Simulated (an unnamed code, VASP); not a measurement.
## P (blue phosphorene bilayer, AA): VASP beside the unnamed code

One calculation is typed for both programs; each brings its own data sets and cutoff. How far apart do they land?

Program: the unnamed code. Level of theory: plane waves, with VASP 6.6.1 beside it; single point at LDA. Results are calculated unless marked as measured.

**1. Starting point**

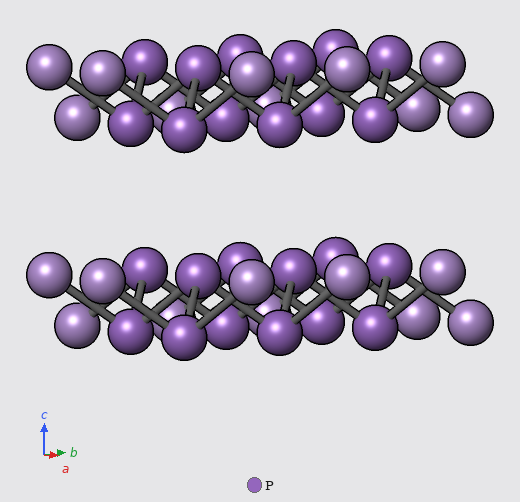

Start, viewed from the side, with the c axis up; phosphorus purple. 2×3×1 cells are drawn. Some periodic images of atoms are drawn too.

The cell holds 4 atoms: 4 P. Its edges and angles: a = 3.218 Å, b = 3.218 Å, c = 23.680 Å, α = 90.0°, β = 90.0°, γ = 120.0°. Vacuum lies along c.

**2. VASP: single point, LDA**

A single point gives forces, pressure and levels at one fixed geometry, so differences don't come from the geometry; what else differs is listed under the comparison.

Lines of VASP's logs that name or quote its potential files are left out.

Contents of INCAR:

```
SYSTEM = P
PREC = Normal
ENCUT = 340
EDIFF = 1E-06
NELM = 120
ISMEAR = -1
SIGMA = 0.05
LREAL = .FALSE.
ALGO = Fast
GGA = CA
NBANDS = 24
LORBIT = 11
LWAVE = .FALSE.
LCHARG = .TRUE.
IDIPOL = 3
LDIPOL = .TRUE.
DIPOL = 0.5 0.5 0.5
LVHAR = .TRUE.
LVACPOTAV = .TRUE.
LELF = .TRUE.
NEDOS = 1500
```

Contents of POSCAR:

```
P
1.0
    3.2183257771      0.0000000000      0.0000000000
   -1.6091628885      2.7871518806      0.0000000000
    0.0000000000      0.0000000000     23.6800000000
P
4
Direct
    0.6666666667      0.3333333333      0.3801812730
    0.3333333333      0.6666666667      0.4323969773
    0.6666666667      0.3333333333      0.5676030227
    0.3333333333      0.6666666667      0.6198187270
```

Contents of KPOINTS:

```
Automatic mesh
0
Gamma
12 12 1
0 0 0
```

Potentials, in the order of the species: P (LDA family, release 64).

On the command line:

```console
> mpirun -np 2 vasp_std
```

Numbers of over 12 decimals in the logs are rounded to 6 here.

Output:

```text
[banner, memory and clock lines left out]
running    2 mpi-ranks, on    1 nodes
 distrk:  each k-point on    2 cores,    1 groups
 distr:  one band on    1 cores,    2 groups

 POSCAR found type information on POSCAR P
 POSCAR found :  1 types and       4 ions
 LDA part: xc-table for (Slater(with rela. corr.)+CA(PZ))
 , standard interpolation
 POSCAR, INCAR and KPOINTS ok, starting setup
 FFT: planning ... GRIDC
 FFT: planning ... GRID_SOFT
 FFT: planning ... GRID
 WAVECAR not read
 entering main loop
       N       E                     dE             d eps       ncg     rms          rms(c)
DAV:   1     0.798190908440E+02    0.79819E+02   -0.54026E+03   912   0.446E+02
DAV:   2    -0.160615356565E+02   -0.95881E+02   -0.91616E+02  1256   0.111E+02
DAV:   3    -0.238934217339E+02   -0.78319E+01   -0.77496E+01  1232   0.336E+01
DAV:   4    -0.240793489350E+02   -0.18593E+00   -0.18585E+00  1296   0.612E+00
DAV:   5    -0.240822161739E+02   -0.28672E-02   -0.28672E-02  1328   0.684E-01    0.108E+01
RMM:   6    -0.238584267425E+02    0.22379E+00   -0.95202E-02   993   0.105E+00    0.641E+00
RMM:   7    -0.237699431208E+02    0.88484E-01   -0.20094E-01  1160   0.154E+00    0.299E-01
RMM:   8    -0.237682874337E+02    0.16557E-02   -0.17379E-02  1088   0.606E-01    0.113E-01
RMM:   9    -0.237686791622E+02   -0.39173E-03   -0.29315E-03  1266   0.254E-01    0.162E-01
RMM:  10    -0.237686265701E+02    0.52592E-04   -0.49904E-04  1269   0.102E-01    0.408E-01
RMM:  11    -0.237688977180E+02   -0.27115E-03   -0.23257E-04  1189   0.596E-02    0.262E-02
RMM:  12    -0.237689269449E+02   -0.29227E-04   -0.52434E-05  1322   0.292E-02    0.169E-02
RMM:  13    -0.237689843658E+02   -0.57421E-04   -0.10489E-05  1171   0.119E-02    0.254E-02
RMM:  14    -0.237690507546E+02   -0.66389E-04   -0.92078E-06  1119   0.816E-03    0.503E-03
RMM:  15    -0.237690661790E+02   -0.15424E-04   -0.22540E-06  1108   0.454E-03    0.393E-03
RMM:  16    -0.237690837522E+02   -0.17573E-04   -0.16253E-06  1048   0.351E-03    0.126E-03
RMM:  17    -0.237690852981E+02   -0.15460E-05   -0.30750E-07   961   0.187E-03    0.912E-04
RMM:  18    -0.237690879786E+02   -0.26805E-05   -0.19212E-07   973   0.141E-03    0.103E-03
RMM:  19    -0.237690880687E+02   -0.90040E-07   -0.15578E-08   696   0.676E-04
|                                                                             |
|           W    W    AA    RRRRR   N    N  II  N    N   GGGG   !!!           |
|           W    W   A  A   R    R  NN   N  II  NN   N  G    G  !!!           |
|           W    W  A    A  R    R  N N  N  II  N N  N  G       !!!           |
|           W WW W  AAAAAA  RRRRR   N  N N  II  N  N N  G  GGG   !            |
|           WW  WW  A    A  R   R   N   NN  II  N   NN  G    G                |
|           W    W  A    A  R    R  N    N  II  N    N   GGGG   !!!           |
|                                                                             |
|     Did not find any points to average over, which means that no vacuum     |
|     field-free region was found. Please increase the size of  your cell     |
|     in the dimension of the dipole correction to obtain accurate            |
|     workfunction values.                                                    |
|                                                                             |

   1 F= -.23769088E+02 E0= -.23769083E+02  d E =-.106859E-04
```

From OUTCAR (step 2):

```text
ion  position               nearest neighbor table
   1  0.667  0.333  0.380-   2 2.23   2 2.23   2 2.23
   2  0.333  0.667  0.432-   1 2.23   1 2.23   1 2.23
   3  0.667  0.333  0.568-   4 2.23   4 2.23   4 2.23
   4  0.333  0.667  0.620-   3 2.23   3 2.23   3 2.23

  LATTYP: Found a hexagonal cell.
 ALAT       =     3.2183257771
 C/A-ratio  =     7.3578629511

 Subroutine GETGRP returns: Found 12 space group operations
 (whereof 12 operations were pure point group operations)

The static configuration has the point symmetry D_3d.

 Found     19 irreducible k-points:

   k-points           NKPTS =     19   k-points in BZ     NKDIM =     19   number of bands    NBANDS=     24

   dimension x,y,z NGX =    16 NGY =   16 NGZ =  108
   dimension x,y,z NGXF=    32 NGYF=   32 NGZF=  216

   ENCUT  =  340.0 eV  24.99 Ry    5.00 a.u.   4.84  4.84 35.60*2*pi/ulx,y,z

   NELECT =      20.0000    total number of electrons

 k-points in reciprocal lattice and weights: Automatic mesh
   0.00000000  0.00000000  0.00000000       0.007
   0.08333333  0.00000000  0.00000000       0.042
   0.16666667  0.00000000  0.00000000       0.042
   0.25000000  0.00000000  0.00000000       0.042
   0.33333333  0.00000000  0.00000000       0.042
   0.41666667  0.00000000  0.00000000       0.042
   0.50000000  0.00000000  0.00000000       0.021
   0.08333333  0.08333333  0.00000000       0.042
   0.16666667  0.08333333  0.00000000       0.083
[...]
0.33333333  0.25000000  0.00000000       0.083
   0.33333333  0.33333333  0.00000000       0.014

 dipolmoment           0.000000      0.000000      0.000000 electrons x Angstroem

 average (electrostatic) potential at core
       1 -91.3326       2 -91.3413       3 -91.3413       4 -91.3326

 E-fermi :  -1.1507

 k-point     1 :       0.0000    0.0000    0.0000
  band No.  band energies     occupation
    ...
      6      -2.2799      2.00000
      7      -2.2799      2.00000
      8      -2.2356      2.00000
      9      -2.2356      2.00000
     10      -1.8230      2.00000
     11       1.7777      0.00000
     12       1.7777      0.00000
     13       1.8014      0.00000
     14       1.8014      0.00000
     15       1.9271      0.00000
    ...

 k-point     2 :       0.0833    0.0000    0.0000
  band No.  band energies     occupation
    ...
      6      -3.2069      2.00000
      7      -3.1449      2.00000
      8      -2.5513      2.00000
      9      -2.5033      2.00000
     10      -1.7631      1.99999
     11       1.4631      0.00000
     12       1.5003      0.00000
     13       2.1219      0.00000
     14       2.1433      0.00000
     15       2.7686      0.00000
    ...

 k-point     3 :       0.1667    0.0000    0.0000
  band No.  band energies     occupation
    ...
      6      -4.8727      2.00000
      7      -3.2379      2.00000
      8      -3.1282      2.00000
      9      -3.0748      2.00000
     10      -1.6733      1.99994
     11       0.7173      0.00000
     12       0.8143      0.00000
     13       2.7524      0.00000
     14       2.8627      0.00000
     15       3.4916      0.00000
    ...

  Total       -0.0344455     -0.0344455     -0.0930054     -0.0000000      0.0000000      0.0000000
  in kB       -0.2598186     -0.2598186     -0.7015306     -0.0000000      0.0000000      0.0000000
  external PRESSURE =      -0.4070559 kB  Pullay stress =       0.0000000 kB

  energy-cutoff  :      340.00
  volume of cell :      212.41
      direct lattice vectors                 reciprocal lattice vectors
     3.218325777  0.000000000  0.000000000     0.310720564  0.179394601  0.000000000
    -1.609162888  2.787151881  0.000000000     0.000000000  0.358789202  0.000000000
     0.000000000  0.000000000 23.680000000     0.000000000  0.000000000  0.042229730

 POSITION                                       TOTAL-FORCE (eV/Angst)
 -----------------------------------------------------------------------------------
      1.60916      0.92905      9.00269        -0.000000     -0.000000     -0.004169
     -0.00000      1.85810     10.23916         0.000000      0.000000      0.019440
      1.60916      0.92905     13.44084        -0.000000     -0.000000     -0.019440
     -0.00000      1.85810     14.67731         0.000000      0.000000      0.004169
 -----------------------------------------------------------------------------------
    total drift:                                0.000000     -0.000000      0.000000

  FREE ENERGIE OF THE ION-ELECTRON SYSTEM (eV)
  ---------------------------------------------------
  free  energy   TOTEN  =       -23.7690880687 eV

  energy  without entropy=      -23.7690773828  energy(sigma->0) =      -23.76908273

 vacuum level on the upper side and lower side of the slab         4.116         4.116

 total charge
# of ion       s       p       d       tot
------------------------------------------
    1        1.098   1.378   0.000   2.475
    2        1.097   1.377   0.000   2.474
    3        1.097   1.377   0.000   2.474
    4        1.098   1.378   0.000   2.475
--------------------------------------------------
tot          4.389   5.509   0.000   9.898

[... 3 further parts left out ...]
```

**3. The unnamed code: single point, LDA**

The unnamed code runs on its default PAW (the set named soft_2) files.

The same cell, functional (in two slightly different forms), mesh and smearing now go to the unnamed code, which takes its cutoff from its data sets.

Contents of input.yaml:

```yaml
crystal:
  lattice:
    - [3.2183257771, 0.0, 0.0]
    - [-1.6091628885, 2.7871518806, 0.0]
    - [0.0, 0.0, 23.68]
  atoms:
    - { symbol: P, position: [0.6666666667, 0.3333333333, 0.380181273] }
    - { symbol: P, position: [0.3333333333, 0.6666666667, 0.4323969773] }
    - { symbol: P, position: [0.6666666667, 0.3333333333, 0.5676030227] }
    - { symbol: P, position: [0.3333333333, 0.6666666667, 0.619818727] }
hamiltonian:
  xc: lda
  pseudopotentials: { kind: paw }
kpoints:
  mp_grid: { grid: [12, 12, 1] }
scf:
  occupations: { method: fermi_dirac, width: 0.05 }
  n_extra_bands: 5
efield:
  axis: 3
  dipole_correction: true
  ramp_width: 0.04
output:
  forces: true
  eigenvalues: true
```

On the command line:

```console
> dft run input.yaml --threads 2 --pin off --max-ram 4608MiB --backend cpu --events-out ev --progress --plain --runs-dir out
```

Output:

```text
scf.n_extra_bands = 5 over 10 filled bands (N_el = 20.0): the run solves 15 bands
Engine: dft, aarch64-unknown-linux-gnu
Pseudopotentials: kind: paw
Pseudopotential: P, paw, valence charge 5, recommended cutoff 420 eV (normal), P.paw
Functional definition: SPW92
  exchange = slater_x
  correlation = pw_c
Crystal: 4 atoms, lattice volume = 212.409 Å³
Basis set: ecut = 420 eV, 4231 PW (Γ)
Bands: 15, of which v1, the nominal top of the filled ones, is band 10 counted from 1 (9 counted from 0)
Symmetry: 6 space group operations
k-points: 19 of 144 (time reversal used)
Non-local potential: P, projectors of the file, l = 0: 2, l = 1: 2, l = 2: 2
PAW form: soft (Blöchl's): semilocal exchange-correlation on the pseudo side does not see the compensation charge
PAW frozen core: P, regenerated for the run's functional, and the local potential with it (the file was generated under x = pbe(κ = 0.804, μ = 0.219515), c = pbe(β = 0.066725))
PAW one-centre angular grid: P, 110 points (default); XC on 64 Gauss nodes
Initial density: superposition of atomic densities (neutral atoms: chi_scale 0, normalization atom), corrected by the library's trained network
Initial wavefunctions: pseudopotential atomic-orbital guess
Functional: x = slater, c = lda
SCF iter   1: F=—  HF=-2903.487555 eV  |F-HF|=—  |Δ(HF+E_count)|=         —  Δρ=3.20e-3  dr2=3.88e-2  ethr=1.77e-3  p=0.000 e·Å  D=2.55e-14 V/Å  ΔV_dip=-0.00 eV  dr2_dipole=1.57e-8  V_vac-E_F(+/−)=5.04/5.04 eV  ⟨swp⟩=10.9  Hψ=2669  notcnv=0
efield: sawtooth ramp at fractional position 0.9800 (placed from the atoms, in the widest stretch of the axis that holds none; the zero of the levels goes with the place), width 0.0400; the density the first Hamiltonian is built on has a dipole p = 0.000 e·Å; the dipole correction subtracts the counter field D = 2.55e-14 V/Å, which shifts the + side's vacuum level by -0.00 eV against the − side's; the planar-averaged density in the ramp window peaks in size at 4.4e-6 e/Å³
preconditioner: auto → none  [insulator: Δε(μ)=0.912 eV  Ē_g=9.226 eV  σ=0.050 eV  W_gap=1.00  n_scr=12 (ndim 8)  ℏωp=11.4 eV  f_vac=0.586  D(μ)=0.00/eV (n_scr^D=0)  ε∞_Penn≈2.5]
SCF iter   2: F=—  HF=-2903.504048 eV  |F-HF|=—  |Δ(HF+E_count)|=   1.65e-2  Δρ=3.15e-3  dr2=1.59e-1  ethr=1.94e-4  p=-0.000 e·Å  D=-8.19e-5 V/Å  ΔV_dip=0.00 eV  dr2_dipole=2.23e-7  V_vac-E_F(+/−)=5.42/5.42 eV  ⟨swp⟩=4.4  Hψ=753  notcnv=0  defer=8  recentre
SCF iter   3: F=—  HF=-2903.485023 eV  |F-HF|=—  |Δ(HF+E_count)|=   1.90e-2  Δρ=2.05e-3  dr2=1.55e-2  ethr=1.94e-4  p=0.000 e·Å  D=9.17e-6 V/Å  ΔV_dip=-0.00 eV  dr2_dipole=8.14e-9  V_vac-E_F(+/−)=5.12/5.12 eV  ⟨swp⟩=3.4  Hψ=548  notcnv=0  defer=8
SCF iter   4: F=—  HF=-2903.483528 eV  |F-HF|=—  |Δ(HF+E_count)|=   1.49e-3  Δρ=1.21e-3  dr2=2.15e-3  ethr=7.76e-5  p=-0.000 e·Å  D=-1.48e-6 V/Å  ΔV_dip=0.00 eV  dr2_dipole=1.47e-10  V_vac-E_F(+/−)=5.21/5.21 eV  ⟨swp⟩=2.1  Hψ=327  notcnv=0  defer=8
SCF iter   5: F=—  HF=-2903.483655 eV  |F-HF|=—  |Δ(HF+E_count)|=   1.27e-4  Δρ=8.85e-5  dr2=2.02e-5  ethr=1.08e-5  p=0.000 e·Å  D=1.76e-5 V/Å  ΔV_dip=-0.00 eV  dr2_dipole=1.30e-8  V_vac-E_F(+/−)=5.27/5.27 eV  ⟨swp⟩=2.7  Hψ=433  notcnv=0  defer=8
SCF iter   6: F=—  HF=-2903.483639 eV  |F-HF|=—  |Δ(HF+E_count)|=   1.63e-5  Δρ=2.83e-5  dr2=1.30e-6  ethr=1.01e-7  p=-0.000 e·Å  D=-4.86e-5 V/Å  ΔV_dip=0.00 eV  dr2_dipole=1.02e-7  V_vac-E_F(+/−)=5.27/5.27 eV  ⟨swp⟩=2.4  Hψ=497  notcnv=0  defer=8
SCF iter   7: F=—  HF=-2903.483640 eV  |F-HF|=—  |Δ(HF+E_count)|=   1.94e-6  Δρ=2.06e-5  dr2=8.51e-6  ethr=6.48e-9  p=0.000 e·Å  D=2.83e-4 V/Å  ΔV_dip=-0.01 eV  dr2_dipole=3.53e-6  V_vac-E_F(+/−)=5.27/5.27 eV  ⟨swp⟩=3.1  Hψ=516  notcnv=0  defer=8
SCF iter   8: F=—  HF=-2903.483639 eV  |F-HF|=—  |Δ(HF+E_count)|=   1.27e-6  Δρ=6.21e-6  dr2=1.39e-7  ethr=6.48e-9  p=-0.000 e·Å  D=-2.89e-5 V/Å  ΔV_dip=0.00 eV  dr2_dipole=3.87e-8  V_vac-E_F(+/−)=5.27/5.27 eV  ⟨swp⟩=2.1  Hψ=379  notcnv=0  defer=8
SCF iter   9: F=-2903.483639 eV  HF=-2903.483639 eV  |F-HF|=1.74e-10  |Δ(HF+E_count)|=   5.62e-9  Δρ=1.13e-6  dr2=2.97e-9  ethr=5.00e-10  p=-0.000 e·Å  D=-1.19e-6 V/Å  ΔV_dip=0.00 eV  dr2_dipole=7.47e-11  V_vac-E_F(+/−)=5.27/5.27 eV  ⟨swp⟩=10.0  Hψ=1629  notcnv=0
SCF 1 converged in 9 iterations: F = -2903.483639 eV  dr2 = 2.97e-9
  greatest PAW one-centre occupation: 0.814 electrons in one spin orbital (limit 2), on the P atom at site 0 (counted from 0), in its partial waves of l = 0
SCF converged after 9 iterations
Free energy (F): -2903.483639 eV
Harris-Foulkes:  -2903.483639 eV  (|F-HF|=1.74e-10)
Internal energy: -2903.483626 eV  (E = F + TS)
E sigma→0 (E₀):  -2903.483633 eV
Entropy (-TS):   -0.000013 eV (-0.003 meV/atom)
Fermi energy:    -0.809783 eV
Dipole field:    D = 0.000010 V/Å  (p = 0.000012 e·Å, saw-weighted, corrected)
Work function:   Φ+ = 5.2683 eV   Φ− = 5.2686 eV
Levels:          The Fermi level and band energies are counted from a zero that moves with the ramp; work functions are not
--- Per-component energies (eV) ---
  E_band       = -144.961763
  E_kinetic    = 281.704607
  E_local      = -7126.392455  (includes V_loc(G=0)·N_el)
  E_nonlocal   = 141.711534
  E_hartree    = 3416.750132
  E_xc         = -243.680605
  E_vxc        = -242.186375  (∫ρ·V_xc dr)
  E_paw        = -2160.274440  (= ΣΔE_a)
  E_vpaw       = -33.298048  (= ΣTr[D̂ρ^β])
  E_aug_tail   = 0.000013  (compensation charges beyond the density's cutoff)
  E_efield     = 0.000000  (sawtooth field / dipole correction)
  E_vefield    = 0.000000  (∫n·V_field dr)
  E_ewald      = 2786.228181
  E_core_change = 0.469406  (= ΣΔE_core)
  E_smearing   = -0.000013  (= −TS)
  E_closure    = -0.000000  (closes the sum)
  Σ components = -2903.483639   (vs F -2903.483639, Δ=0.00e0)
--- Forces (eV/Å), atoms counted from 1 ---
  atom   1  P     -0.00000000    -0.00000000    -0.08046098
  atom   2  P      0.00000000     0.00000000     0.09728861
  atom   3  P     -0.00000000    -0.00000000    -0.09728306
  atom   4  P      0.00000000     0.00000000     0.08045315
  max |Σ_I F_I| component: 2.28e-6 eV/Å
--- Band table (eV; the first three rows and the last of 19) ---
  k-point 0: bands = [... 6 lower, -1.9631, -1.9192, -1.9192, -1.4750, 2.0933, 2.0933, 2.1174, 2.1174, ... 1 higher]
  k-point 1: bands = [... 6 lower, -2.8297, -2.2339, -2.1864, -1.4146, 1.7744, 1.8112, 2.4385, 2.4595, ... 1 higher]
  k-point 2: bands = [... 6 lower, -2.8903, -2.8100, -2.7572, -1.3230, 1.0292, 1.1250, 3.0736, 3.1818, ... 1 higher]
  k-point 18: bands = [... 6 lower, -4.0298, -4.0298, -3.4166, -3.4166, -0.4039, 0.4297, 2.9474, 2.9474, ... 1 higher]
```

Elapsed: 4.4 s, on 2 threads of Arm Neoverse V1, shared host; peak memory 0.35 GiB.

Reading the cycles: dr2 is the Hartree energy of the density residual (eV), the measure of convergence; HF is the Harris–Foulkes estimate of the energy, which meets the free energy F at convergence.

**4. Side by side**

Known differences besides the PAW data sets themselves: the two LDA forms differ slightly; the cutoff is 420 eV in the unnamed code and 340 eV in VASP (PREC = Normal); the unnamed code makes its cores anew for this functional, VASP keeps those of its LDA data sets. Total energies have different zeros and are not compared.

The two programs side by side:

```
              quantity  unnamed  VASP  difference
gap on the k mesh (eV)   0.916  0.929      -0.013
```

At this near-relaxed geometry the largest component of a force difference is 78 meV/Å.

**5. What moves the difference**

The difference is large enough to ask for its cause, so further runs change the set-up of one program at a time, as the table lists.

```
                                                           run  r.m.s. force difference (meV/Å)
                                                      as above                               44
cores kept as stored, as VASP does, whose cores stay as stored                               66
                      unnamed's larger PAW set (cutoff 510 eV)                               37
                    norm-conserving potentials (cutoff 653 eV)                               21
```

Wall times of the further runs, in the table's order: the unnamed code 4.1 s, the unnamed code 6.6 s and the unnamed code 7.5 s, on 2 threads of Arm Neoverse V1, shared host.

**6. What came out**

| Property | Result |
| --- | --- |
| r.m.s. force difference (single point, LDA) | 44 meV/Å |

The r.m.s. force difference is 44 meV/Å (single point, LDA), beyond the 12 meV/Å picked in this series as the mark of a large difference. For single point, LDA: with norm-conserving potentials (cutoff 653 eV) the r.m.s. force difference shrinks in size, from 44 to 21 meV/Å. How closely two codes agree says nothing of how well the functional describes the real material.

[Lines on the potential files, build, host, timing and source positions are cut from VASP's logs without a mark.]

[Logs are printed without paths, hosts, clocks, repeated set-up lines and the standing remarks that a program may print on its own settings, such as how far it seeks lower states.]

[Hosts, paths, dates, database ids (printed as entryN), source tags and the programs' standing remarks are cut or masked in the printed files.]
